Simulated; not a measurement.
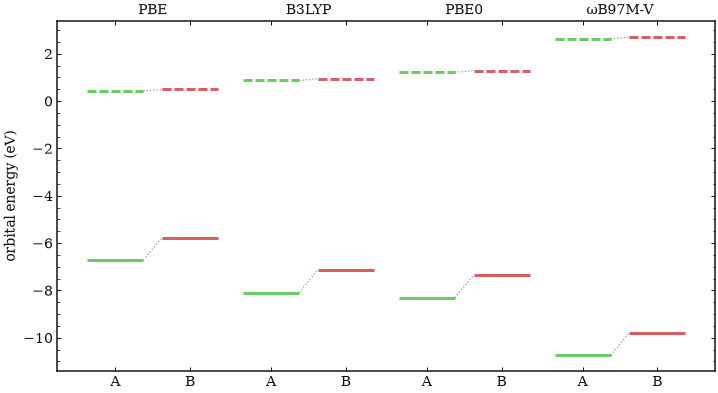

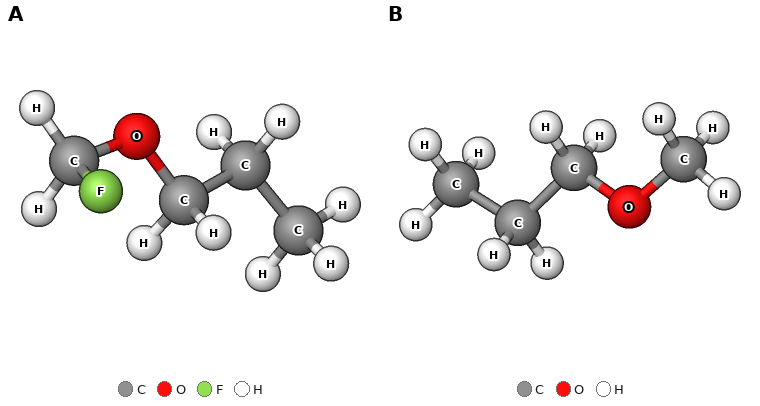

One change: A, C₄H₉FO (SMILES CCCOCF), becomes B, C₄H₁₀O (SMILES CCCOC). F on C is replaced by H. HOMO (solid) and LUMO (dashed) computed in def2-TZVPP at PBE0-D4/def2-TZVP geometries, both minima by their frequencies, gas phase. Empty levels above zero depend strongly on the basis.

**What does the change do to HOMO and LUMO?**

PBE: the HOMO rises by 0.94 eV, the LUMO rises by 0.07 eV, and the separation goes from 7.14 to 6.26 eV. B3LYP: the HOMO rises by 0.96 eV, the LUMO rises by 0.07 eV, and the separation goes from 8.96 to 8.07 eV. PBE0: the HOMO rises by 0.96 eV, the LUMO rises by 0.07 eV, and the separation goes from 9.53 to 8.64 eV. ωB97M-V: the HOMO rises by 0.96 eV, the LUMO rises by 0.08 eV, and the separation goes from 13.37 to 12.49 eV.

**Do the functionals agree on the effect?**

They agree on the direction for both levels; the HOMO shift lies between 0.94 and 0.96 eV and the LUMO shift between 0.07 and 0.08 eV, while the separations themselves differ by up to 6.2 eV between functionals.

Note: one conformer of each flexible molecule.
